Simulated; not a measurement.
# C on GdO (111), part 3 of 4

This session takes GdO and sets out to cut and relax a (111) slab, then find where and how strongly C adsorbs.

DFT PBE+U, scalar-relativistic, plane waves, PAW. The steps go on from the part before.

**6. Start: C, top (O)**

File input.yaml:

```yaml
crystal:
  lattice:
    - [3.8164450472, 0.0, 0.0]
    - [-1.9082225236, 3.305138363, 0.0]
    - [0.0, 0.0, 26.0112572477]
  atoms:
    - { symbol: Gd, position: [0.3333333333, 0.6666666667, 0.32678159], spin: 7.77 }
    - { symbol: O, position: [0.6666666667, 0.3333333333, 0.3567312604] }
    - { symbol: Gd, position: [0.6666666667, 0.3333333333, 0.4465802718], spin: 7.7 }
    - { symbol: O, position: [0.0, 0.0, 0.4761342526] }
    - { symbol: Gd, position: [0.0, 0.0, 0.5660384855], spin: 7.61 }
    - { symbol: O, position: [0.3333333333, 0.6666666667, 0.5861573616] }
    - { symbol: C, position: [0.3333333333, 0.6666666667, 0.6407491096], spin: 2.0 }
basis:
  ecutwfc: 420
kpoints:
  mp_grid: { grid: [9, 9, 1] }
hamiltonian:
  xc: pbe
  hubbard: { sites: [{ species: Gd, l: f, u_eff: 6.0 }] }
scf:
  occupations: { method: gaussian, width: 0.1 }
  lower_state_search: "off"
output:
  forces: true
  eigenvalues: true
  populations: true
  write_density: true
  write_potential: true
  elf: true
  volumetric_format: npy
magnetization:
  spin_polarized: true
relax:
  adjacent_minimum: "off"
  f_tol: 0.03
  max_steps: 70
  constraints: [{ sites: [0, 1, 2] }]
efield:
  axis: 3
  dipole_correction: true
  ramp_width: 0.04
```

The run is started by

```sh
$ dft run input.yaml --threads 4 --pin off --max-ram 10240MiB --backend cpu --events-out ev --progress --plain --runs-dir out
```

The program printed:

```text
Warning: RAYON_NUM_THREADS=4 ignored (pool sized by the plan → 4); use --threads N
Gd: projections on atomic orbitals take those of the free atom [Kr 4d10] 4f7 5s2 5p6 5d1 6s2, of charge +0.00 (hamiltonian.pseudopotentials.projection_atoms); the dataset's partial waves leave at most 2.5e-4 of an orbital's norm unspanned inside its sphere
O: projections on atomic orbitals take those of the free atom [He] 2s2 2p4, of charge +0.00 (hamiltonian.pseudopotentials.projection_atoms); the dataset's partial waves leave at most 1.9e-8 of an orbital's norm unspanned inside its sphere
C: projections on atomic orbitals take those of the free atom [He] 2s2 2p2, of charge +0.00 (hamiltonian.pseudopotentials.projection_atoms); the dataset's partial waves leave at most 3.7e-9 of an orbital's norm unspanned inside its sphere
[... 4 set-up lines as earlier in the session ...]
Pseudopotential: C, paw, valence charge 4, recommended cutoff 420 eV (normal), C.paw
[... 5 set-up lines as earlier in the session ...]
Crystal: 7 atoms, lattice volume = 328.103 Å³
Basis set: ecut = 420 eV, 6399 PW (Γ), exchange–correlation on 54×54×360 points (8 copies of the dense FFT grid, shifted against one another)
Bands: 61, of which v1, the nominal top of the filled ones, is band 38 counted from 1 (37 counted from 0)
[... 1 set-up line as earlier in the session ...]
k-points: 12 of 81 (time reversal used)
[... 2 set-up lines as earlier in the session ...]
Non-local potential: C, projectors of the file, l = 0: 2, l = 1: 2, l = 2: 1
[... 3 set-up lines as earlier in the session ...]
PAW one-centre angular grid: C, 110 points (default); XC on 64 Gauss nodes
[... 1 set-up line as earlier in the session ...]
Starting moments: Σ|m| = 25.08 μB on 4 of 7 sites
[... 2 set-up lines as earlier in the session ...]
SCF iter   1: F=—  HF=-29951.122110 eV  |F-HF|=—  |Δ(HF+E_count)|=         —  Δρ=1.59e-1 (↑1.29e-1 ↓1.59e-1)  dr2=5.14e1  dr2_m=5.68e1  M=25.041 μB ∫|m|=25.145 μB  β_m=0.30  ethr=3.10e-3  p=-0.000 e·Å  D=-1.32e-7 V/Å  ΔV_dip=0.00 eV  dr2_dipole=1.24e1  V_vac-E_F(+/−)=5.87/5.87 eV  ⟨swp⟩=6.6  Hψ=5974  notcnv=0
efield: sawtooth ramp at fractional position 0.9638 (placed from the atoms, in the widest stretch of the axis that holds none; the zero of the levels goes with the place), width 0.0400; the density the first Hamiltonian is built on has a dipole p = -0.000 e·Å; the dipole correction subtracts the counter field D = -1.32e-7 V/Å, which shifts the + side's vacuum level by +0.00 eV against the − side's; the planar-averaged density in the ramp window peaks in size at 8.4e-7 e/Å³
preconditioner: auto → none  [metal: Δε(μ)=0.027 eV  Ē_g=14.831 eV  σ=0.100 eV  W_gap=0.15  n_scr=70 (ndim 8)  ℏωp=17.0 eV  f_vac=0.549  D(μ)=4.30/eV (n_scr^D=12)  sad-step TF]
SCF iter   2: F=—  HF=-29948.385873 eV  |F-HF|=—  |Δ(HF+E_count)|=    2.74e0  Δρ=1.09e-1 (↑9.33e-2 ↓1.09e-1)  dr2=1.39e1  dr2_m=3.00e1  M=25.353 μB ∫|m|=25.491 μB  β_m=0.30  ethr=3.10e-3  p=-0.000 e·Å  D=-1.34e-6 V/Å  ΔV_dip=0.00 eV  dr2_dipole=4.79e0  V_vac-E_F(+/−)=5.62/5.62 eV  ⟨swp⟩=3.0  Hψ=3507  notcnv=0  defer=129  κ⁻¹=1.0e0(r=1)
SCF iter   3: F=—  HF=-29957.729825 eV  |F-HF|=—  |Δ(HF+E_count)|=    9.34e0  Δρ=8.03e-2 (↑8.03e-2 ↓6.72e-2)  dr2=3.45e2  dr2_m=1.32e1  M=22.109 μB ∫|m|=22.624 μB  β_m=0.30  ethr=3.10e-3  p=-0.546 e·Å  D=-3.01e-1 V/Å  ΔV_dip=7.83 eV  dr2_dipole=1.86e2  V_vac-E_F(+/−)=9.09/1.26 eV  ⟨swp⟩=8.5  Hψ=5274  notcnv=0  defer=95  κ⁻¹=1.2e-2(r=2)
SCF iter   4: F=—  HF=-29950.449556 eV  |F-HF|=—  |Δ(HF+E_count)|=    7.28e0  Δρ=6.00e-2 (↑5.44e-2 ↓6.00e-2)  dr2=1.61e1  dr2_m=9.35e0  M=24.293 μB ∫|m|=24.625 μB  β_m=0.30  ethr=3.10e-3  p=-0.124 e·Å  D=-6.85e-2 V/Å  ΔV_dip=1.78 eV  dr2_dipole=6.52e0  V_vac-E_F(+/−)=5.51/3.73 eV  ⟨swp⟩=5.0  Hψ=3061  notcnv=0  defer=154  κ⁻¹=2.0e-3(r=3)
SCF iter   5: F=—  HF=-29950.851038 eV  |F-HF|=—  |Δ(HF+E_count)|=   4.01e-1  Δρ=4.31e-2 (↑3.92e-2 ↓4.31e-2)  dr2=6.76e0  dr2_m=4.75e0  M=24.635 μB ∫|m|=24.755 μB  β_m=0.30  ethr=3.10e-3  p=-0.172 e·Å  D=-9.48e-2 V/Å  ΔV_dip=2.47 eV  dr2_dipole=1.86e0  V_vac-E_F(+/−)=6.40/3.93 eV  ⟨swp⟩=4.3  Hψ=2692  notcnv=0  defer=117  κ⁻¹=5.4e-4(r=4)
SCF iter   6: F=—  HF=-29950.922017 eV  |F-HF|=—  |Δ(HF+E_count)|=   7.10e-2  Δρ=3.15e-2 (↑2.63e-2 ↓3.15e-2)  dr2=4.67e-1  dr2_m=2.41e0  M=24.989 μB ∫|m|=25.118 μB  β_m=0.30  ethr=3.10e-3  p=-0.140 e·Å  D=-7.75e-2 V/Å  ΔV_dip=2.01 eV  dr2_dipole=3.55e-3  V_vac-E_F(+/−)=6.01/3.99 eV  ⟨swp⟩=3.3  Hψ=2282  notcnv=0  defer=115  κ⁻¹=1.1e-4(r=5)
SCF iter   7: F=—  HF=-29951.021698 eV  |F-HF|=—  |Δ(HF+E_count)|=   9.97e-2  Δρ=2.19e-2 (↑1.91e-2 ↓2.19e-2)  dr2=1.37e-1  dr2_m=1.24e0  M=25.065 μB ∫|m|=25.170 μB  β_m=0.30  ethr=6.14e-4  p=-0.155 e·Å  D=-8.52e-2 V/Å  ΔV_dip=2.22 eV  dr2_dipole=2.43e-2  V_vac-E_F(+/−)=6.26/4.05 eV  ⟨swp⟩=3.0  Hψ=2703  notcnv=0  defer=114  κ⁻¹=8.9e-5(r=6)
SCF iter   8: F=—  HF=-29951.102070 eV  |F-HF|=—  |Δ(HF+E_count)|=   8.04e-2  Δρ=1.53e-2 (↑1.45e-2 ↓1.53e-2)  dr2=1.68e-2  dr2_m=6.67e-1  M=25.122 μB ∫|m|=25.216 μB  β_m=1.20  ethr=1.80e-4  p=-0.170 e·Å  D=-9.40e-2 V/Å  ΔV_dip=2.44 eV  dr2_dipole=2.29e-3  V_vac-E_F(+/−)=6.30/3.86 eV  ⟨swp⟩=2.8  Hψ=2591  notcnv=0  defer=113
Mixer restart at iter 8: flushing history
spin-set hold released at iteration 8 (site moments contracting): the magnetisation degrees of freedom join the quasi-Newton model from the next iteration; the mixer history was flushed
SCF iter   9: F=—  HF=-29951.066604 eV  |F-HF|=—  |Δ(HF+E_count)|=   3.55e-2  Δρ=2.41e-3 (↑2.41e-3 ↓2.27e-3)  dr2=2.85e-1  dr2_m=1.37e-2  M=25.345 μB ∫|m|=25.406 μB  β_m=1.20  ethr=2.21e-5  p=-0.198 e·Å  D=-1.09e-1 V/Å  ΔV_dip=2.84 eV  dr2_dipole=1.70e-1  V_vac-E_F(+/−)=6.31/3.47 eV  ⟨swp⟩=3.5  Hψ=3327  notcnv=0  defer=113  κ⁻¹=1.0e0(r=1)
SCF iter  10: F=—  HF=-29951.901537 eV  |F-HF|=—  |Δ(HF+E_count)|=   8.35e-1  Δρ=1.18e-2 (↑1.18e-2 ↓9.59e-3)  dr2=3.94e1  dr2_m=5.86e-2  M=24.110 μB ∫|m|=24.275 μB  β_m=1.20  ethr=2.21e-5  p=-0.062 e·Å  D=-3.41e-2 V/Å  ΔV_dip=0.89 eV  dr2_dipole=2.23e1  V_vac-E_F(+/−)=5.46/4.57 eV  ⟨swp⟩=4.5  Hψ=3729  notcnv=0  defer=112  κ⁻¹=1.2e-2(r=2)
SCF iter  11: F=—  HF=-29951.168773 eV  |F-HF|=—  |Δ(HF+E_count)|=   7.33e-1  Δρ=1.26e-3 (↑9.34e-4 ↓1.26e-3)  dr2=1.00e-1  dr2_m=2.20e-3  M=25.426 μB ∫|m|=25.474 μB  β_m=1.20  ethr=2.21e-5  p=-0.180 e·Å  D=-9.93e-2 V/Å  ΔV_dip=2.58 eV  dr2_dipole=4.71e-2  V_vac-E_F(+/−)=6.29/3.71 eV  ⟨swp⟩=3.6  Hψ=3403  notcnv=0  defer=114  κ⁻¹=9.4e-5(r=3)
SCF iter  12: F=—  HF=-29951.189547 eV  |F-HF|=—  |Δ(HF+E_count)|=   2.08e-2  Δρ=1.28e-3 (↑1.28e-3 ↓1.07e-3)  dr2=4.87e-2  dr2_m=3.27e-3  M=25.468 μB ∫|m|=25.520 μB  β_m=1.20  ethr=2.21e-5  p=-0.178 e·Å  D=-9.84e-2 V/Å  ΔV_dip=2.56 eV  dr2_dipole=2.39e-2  V_vac-E_F(+/−)=6.25/3.69 eV  ⟨swp⟩=1.2  Hψ=1736  notcnv=0  defer=114  κ⁻¹=1.3e-5(r=4)
SCF iter  13: F=—  HF=-29951.207903 eV  |F-HF|=—  |Δ(HF+E_count)|=   1.84e-2  Δρ=1.13e-3 (↑1.13e-3 ↓8.48e-4)  dr2=2.35e-2  dr2_m=2.30e-3  M=25.509 μB ∫|m|=25.561 μB  β_m=1.20  ethr=2.21e-5  p=-0.176 e·Å  D=-9.72e-2 V/Å  ΔV_dip=2.53 eV  dr2_dipole=1.08e-2  V_vac-E_F(+/−)=6.25/3.73 eV  ⟨swp⟩=1.5  Hψ=1472  notcnv=0  defer=114  κ⁻¹=1.4e-6(r=5)
SCF iter  14: F=—  HF=-29951.246429 eV  |F-HF|=—  |Δ(HF+E_count)|=   3.85e-2  Δρ=5.47e-4 (↑3.29e-4 ↓5.47e-4)  dr2=1.16e-2  dr2_m=1.76e-4  M=25.583 μB ∫|m|=25.635 μB  β_m=1.20  ethr=2.21e-5  p=-0.170 e·Å  D=-9.39e-2 V/Å  ΔV_dip=2.44 eV  dr2_dipole=5.61e-3  V_vac-E_F(+/−)=6.23/3.79 eV  ⟨swp⟩=2.2  Hψ=2642  notcnv=0  defer=114  κ⁻¹=1.0e-6(r=6)
SCF iter  15: F=—  HF=-29951.250000 eV  |F-HF|=—  |Δ(HF+E_count)|=   3.57e-3  Δρ=2.75e-4 (↑2.75e-4 ↓2.41e-4)  dr2=9.22e-4  dr2_m=1.17e-4  M=25.564 μB ∫|m|=25.615 μB  β_m=1.20  ethr=1.53e-5  p=-0.174 e·Å  D=-9.57e-2 V/Å  ΔV_dip=2.49 eV  dr2_dipole=8.40e-5  V_vac-E_F(+/−)=6.24/3.75 eV  ⟨swp⟩=1.6  Hψ=1452  notcnv=0  defer=114  κ⁻¹=9.2e-7(r=7)
SCF iter  16: F=—  HF=-29951.254884 eV  |F-HF|=—  |Δ(HF+E_count)|=   4.88e-3  Δρ=1.66e-4 (↑1.03e-4 ↓1.66e-4)  dr2=1.18e-3  dr2_m=3.72e-5  M=25.571 μB ∫|m|=25.620 μB  β_m=1.20  ethr=1.21e-6  p=-0.172 e·Å  D=-9.51e-2 V/Å  ΔV_dip=2.47 eV  dr2_dipole=6.54e-4  V_vac-E_F(+/−)=6.22/3.74 eV  ⟨swp⟩=2.2  Hψ=2283  notcnv=0  defer=114  κ⁻¹=7.9e-7(r=8)
SCF iter  17: F=—  HF=-29951.255272 eV  |F-HF|=—  |Δ(HF+E_count)|=   3.88e-4  Δρ=5.46e-5 (↑4.95e-5 ↓5.46e-5)  dr2=2.72e-4  dr2_m=1.53e-6  M=25.568 μB ∫|m|=25.617 μB  β_m=1.20  ethr=1.21e-6  p=-0.173 e·Å  D=-9.54e-2 V/Å  ΔV_dip=2.48 eV  dr2_dipole=1.61e-4  V_vac-E_F(+/−)=6.22/3.74 eV  ⟨swp⟩=1.9  Hψ=1484  notcnv=0  defer=114  κ⁻¹=2.6e-7(r=8)
SCF iter  18: F=—  HF=-29951.255343 eV  |F-HF|=—  |Δ(HF+E_count)|=   7.06e-5  Δρ=3.59e-5 (↑2.59e-5 ↓3.59e-5)  dr2=6.94e-5  dr2_m=1.15e-6  M=25.566 μB ∫|m|=25.615 μB  β_m=1.20  ethr=3.58e-7  p=-0.174 e·Å  D=-9.57e-2 V/Å  ΔV_dip=2.49 eV  dr2_dipole=3.92e-5  V_vac-E_F(+/−)=6.22/3.73 eV  ⟨swp⟩=1.3  Hψ=1361  notcnv=0  defer=114  κ⁻¹=6.9e-8(r=8)
SCF iter  19: F=-29951.255350 eV  HF=-29951.255350 eV  |F-HF|=1.22e-8  |Δ(HF+E_count)|=   6.73e-6  Δρ=9.48e-6 (↑9.48e-6 ↓8.89e-6)  dr2=9.11e-7  dr2_m=2.36e-8  M=25.565 μB ∫|m|=25.614 μB  ethr=2.96e-8  p=-0.174 e·Å  D=-9.59e-2 V/Å  ΔV_dip=2.49 eV  dr2_dipole=1.86e-8  V_vac-E_F(+/−)=6.22/3.73 eV  ⟨swp⟩=24.8  Hψ=16066  notcnv=0
SCF 1 converged in 19 iterations: F = -29951.255350 eV  dr2 = 9.11e-7
relax step   1: F+E_penalty+E_count = -29951.25534954 eV  Δ(F+E_penalty+E_count) = +0.000e0 eV  max|allowed force component| = 8.870e-1 eV/Å  Δτ_max = 0.0000 Å  (19 SCF iters, dr2 threshold 2.25e-5 eV, accepted)
[... 17 lines left out ...]
relax step   2: F+E_penalty+E_count = -29951.47083709 eV  Δ(F+E_penalty+E_count) = -2.155e-1 eV  max|allowed force component| = 1.165e0 eV/Å  Δτ_max = 0.1924 Å  (10 SCF iters, dr2 threshold 4.92e-5 eV, accepted)
[... 50 lines left out ...]
relax step   5: F+E_penalty+E_count = -29953.01970114 eV  Δ(F+E_penalty+E_count) = -4.459e-1 eV  max|allowed force component| = 9.000e-1 eV/Å  Δτ_max = 0.1950 Å  (17 SCF iters, dr2 threshold 1.00e-4 eV, accepted)
[... 78 lines left out ...]
relax step  10: F+E_penalty+E_count = -29953.39143718 eV  Δ(F+E_penalty+E_count) = -5.099e-2 eV  max|allowed force component| = 1.614e-1 eV/Å  Δτ_max = 0.1983 Å  (13 SCF iters, dr2 threshold 1.79e-5 eV, accepted)
[... 80 lines left out ...]
relax step  15: F+E_penalty+E_count = -29953.55090531 eV  Δ(F+E_penalty+E_count) = -5.518e-3 eV  max|allowed force component| = 1.590e-1 eV/Å  Δτ_max = 0.1101 Å  (10 SCF iters, dr2 threshold 4.85e-5 eV, accepted)
[... 32 lines left out ...]
relax step  17: F+E_penalty+E_count = -29953.55309628 eV  Δ(F+E_penalty+E_count) = -4.677e-4 eV  max|allowed force component| = 1.163e-2 eV/Å  Δτ_max = 0.0181 Å  (11 SCF iters, accepted)
WARN: The output density's exchange-correlation potential varies sharply where the density is thin. Do not read a vacuum level from v_tot or v_xc, or from such a field of the output density. On a cell that repeats whose density bears no net charge and no dipole along the vacuum's axis use v_es (v_loc + v_h of the components); under efield.dipole_correction with no amplitude use v_es + v_field, which holds any external_charges[].barrier, or the levels of the report's work_function block, which leave it out; under a non-zero efield.amplitude the vacuum is tilted and has no level; on a cell that repeats and bears such a dipole with no correction it is tilted too, and efield.dipole_correction with no amplitude gives each side of its ramp a level where efield: is served; in a cell that repeats whose density bears a net charge (total_charge, or a fill off its count) it is curved and has none; of a slab under crystal.periodic whose density bears no net charge use v_es, which has a level on each side, short of where the two are joined; of another it falls or rises all the way out and has none; of a slab beside external_charges read slab_vacuum_level instead, which it has where they leave it neutral. The grid or the basis barely resolves most such structure, and the values can differ between equally converged runs; as a rule a tighter scf.convergence.dr2_threshold does not remove it. Where the density itself ripples (under the LDA too) a higher basis.ecutwfc lessens it. The files hold the spikes' plane waves up to the density's cutoff. Files: v_tot_of_output_density and the like, and their columns of v_z.tsv (output.write_potential); v_xc_of_output_density and the like, and their columns of v_comp_z.tsv (output.write_potential_components). Measured: with its Gaussian average of σ = 0.25 Å subtracted twice, the exchange-correlation potential is over 0.1 eV at 361 of the grid points where the equally averaged density (valence and model cores) is under 1e-3 e/Å³, and 0.447 eV at the most among them, at an averaged density of 2.0e-8 e/Å³. The input density's (outcome.potential() and, of a run that writes arrays, v_tot and v_xc) is over 0.1 eV, so measured, at 430 points of its own thin density, 0.989 eV at the most. See output.write_potential in the manual, Limitations
SCF converged after 11 iterations
Stability not checked: this state was not tested for a lower state beside it, because the mixer in use, unlike msr1, does not test its closes by its own steps (another_mixer; see scf.mixing.algorithm and scf.lower_state_search)
Magnetization: 22.2566 μB (49.1283 up, 26.8717 down)
Absolute magnetization: 22.4701 μB (∫|ρ↑−ρ↓|, with the PAW one-centre terms)
Spin contamination: 0.0340 ħ² per cell (⟨S²⟩ above its minimum at these occupations)
Per-site moments (μB) at R_I (Å): [(7.023618502483966, 0.9640478713128616), (-0.03707022821677547, 0.9640478713128616), (6.838990938277589, 0.9211497419446676), (-0.033002714584470814, 0.9211497419446676), (6.865782872523181, 0.9345962843207425), (-0.022401632638476932, 0.716972126160642), (0.05170089270598368, 0.716972126160642)]
Free energy (F): -29953.553096 eV
Harris-Foulkes:  -29953.553096 eV  (|F-HF|=5.22e-9)
Internal energy: -29953.533995 eV  (E = F + TS)
E sigma→0 (E₀):  -29953.543546 eV
Entropy (-TS):   -0.019101 eV (-2.729 meV/atom)
Fermi energy:    2.137153 eV
Dipole field:    D = -0.009678 V/Å  (p = -0.017547 e·Å, saw-weighted, corrected)
Work function:   Φ+ = 4.0037 eV   Φ− = 3.7520 eV
Levels:          The Fermi level and band energies are counted from a zero that moves with the ramp; work functions are not
--- Per-component energies (eV) ---
  E_band       = -889.052643
  E_kinetic    = 1828.524161
  E_local      = -91190.987771  (includes V_loc(G=0)·N_el)
  E_nonlocal   = 1027.530919
  E_hartree    = 44515.837362
  E_xc         = -974.556161
  E_vxc        = -1107.485493  (∫ρ·V_xc dr)
  E_hubbard    = 0.414370  (on-site DFT+U / exact-exchange correction)
  E_vhub       = -62.463877  (the Hubbard potential's part of the band-sum identity)
  E_paw        = -19914.028956  (= ΣΔE_a)
  E_vpaw       = -415.163538  (= ΣTr[D̂ρ^β])
  E_aug_tail   = 0.007272  (compensation charges beyond the density's cutoff)
  E_efield     = 0.000085  (sawtooth field / dipole correction)
  E_vefield    = -0.696742  (∫n·V_field dr)
  E_ewald      = 34753.724725
  E_smearing   = -0.019101  (= −TS)
  E_closure    = -0.000000  (closes the sum)
  Σ components = -29953.553096   (vs F -29953.553096, Δ=0.00e0)
--- Forces (eV/Å), atoms counted from 1 ---
  atom   1  Gd     0.00000000    -0.00000000     0.62205101
  atom   2  O      0.00000000     0.00000000    -1.07776394
  atom   3  Gd    -0.00000000    -0.00000000     0.45625390
  atom   4  O      0.00000000     0.00000000    -0.00555160
  atom   5  Gd     0.00000000    -0.00000000     0.01137938
  atom   6  O      0.00000000    -0.00000000    -0.01163471
  atom   7  C      0.00000000     0.00000000     0.00527891
  max |Σ_I F_I| component: 1.30e-5 eV/Å
--- Band table (eV; the first three rows and the last of 24) ---
[... 4 lines left out ...]
Occupation matrices written to <dir>
--- Relaxed structure (17 steps of the walk, 17 accepted, 0 SCFs on fresh bases) ---
  F+E_penalty+E_count = -29953.55309628 eV   max|allowed force component| = 1.163e-2 eV/Å
  atoms:
    - { symbol: Gd, position: [0.3333333333333333, 0.6666666666666666, 0.3267815899999999] }
    - { symbol: O, position: [0.6666666666666667, 0.33333333333333326, 0.35673126039999997] }
    - { symbol: Gd, position: [0.6666666666666667, 0.33333333333333326, 0.4465802717999999] }
    - { symbol: O, position: [5.286776307661908e-18, -9.251858538569896e-17, 0.43263330667279515] }
    - { symbol: Gd, position: [5.286776307661828e-18, -9.251858538569912e-17, 0.5549664850751557] }
    - { symbol: O, position: [0.3333333333333333, 0.6666666666666666, 0.5084246019603378] }
    - { symbol: C, position: [0.3333333333333333, 0.6666666666666666, 0.5752462180278045] }
--- Löwdin populations: 7 sites ---
  site symbol       q [e]    m [muB]
     0     Gd     17.2489     7.9066
     1      O      6.6294    -0.0292
     2     Gd     17.0509     7.1019
     3      O      6.6148    -0.0305
     4     Gd     17.3560     7.1452
     5      O      6.5310    -0.0189
     6      C      4.3465     0.1048
  spilling = 0.002928 (of n_electrons = 76.000000)
```

Run time: 4.9 min. Hardware: 4 threads of Intel Xeon Platinum 8259CL at 2.50GHz (Skylake/Cascade Lake), shared host; peak memory 1.2 GiB.

Step by step:

| step | energy from step 1 (eV/cell) | largest force component (eV/Å) |
| --- | --- | --- |
| 1 | 0.0000 | 0.8870 |
| 2 | -0.2155 | 1.1655 |
| 3 | -0.6203 | 2.0718 |
| 4 | -1.3184 | 2.6199 |
| 5 | -1.7644 | 0.9000 |
| 6 | -1.9264 | 0.4559 |
| 7 | -1.9971 | 0.4104 |
| 8 | -2.0265 | 0.2536 |
| 9 | -2.0851 | 0.2168 |
| 10 | -2.1361 | 0.1614 |
| 11 | -2.1854 | 0.1596 |
| 12 | -2.2405 | 0.2027 |
| 13 | -2.2823 | 0.1499 |
| 14 | -2.2900 | 0.2978 |
| 15 | -2.2956 | 0.1590 |
| 16 | -2.2973 | 0.0392 |
| 17 | -2.2977 | 0.0116 |

Step 1 is the start.

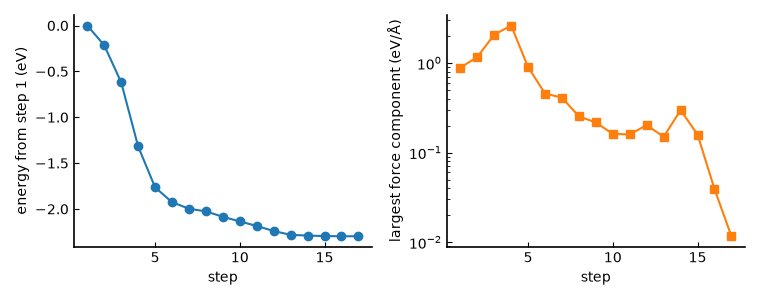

Energy and largest force along the relaxation.

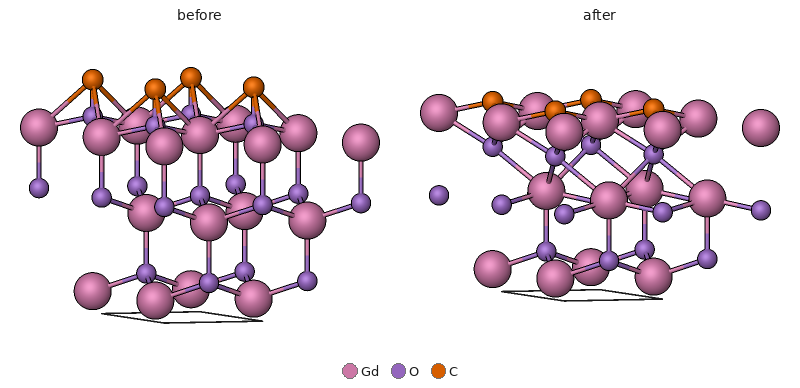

Before and after, at one scale.

This gives work function 4.00 eV (top face), 3.75 eV (bottom face); dipole along +c -0.018 e·Å per cell.

By site:

| atom | moment in the atom's sphere (μB) | Löwdin electrons |
| --- | --- | --- |
| Gd1 | 7.02 | 17.25 |
| O2 | -0.04 | 6.63 |
| Gd3 | 6.84 | 17.05 |
| O4 | -0.03 | 6.61 |
| Gd5 | 6.87 | 17.36 |
| O6 | -0.02 | 6.53 |
| C7 | 0.05 | 4.35 |

The Löwdin counts miss 0.22 of the 76 electrons, which the atomic orbitals do not span, so they are no charges.

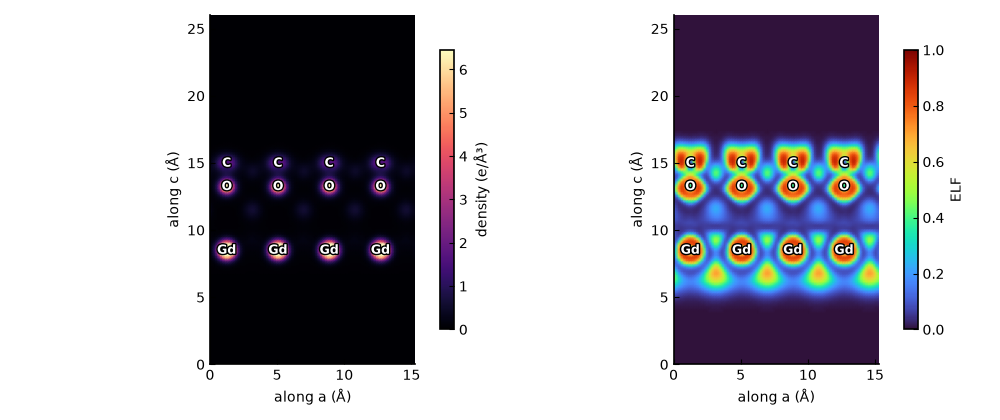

Density (left) and ELF (right) in a lattice plane of the grid's cell (edges 3.82 and 26.01 Å, at 0.667 of the third edge), which holds Gd and O and C. Only atoms in the plane are labelled; the density scale stops at 6.45 e/Å³. Both are smooth fields of the valence electrons: close to the nuclei they are not physical.

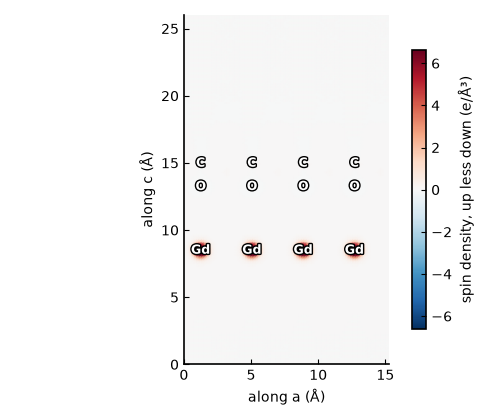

Spin density in a lattice plane of the grid's cell (edges 3.82 and 26.01 Å, at 0.667 of the third edge), which holds Gd and O and C.

Maxima of ELF outside the ion cores: 0.95 outside the outer layer, 2.6 Å from Gd; 0.92 beside C, off the lines to its neighbours, 0.8 Å from C; 0.89 on the C–Gd line, 0.7 Å from C.

[end of part 3 of 4]
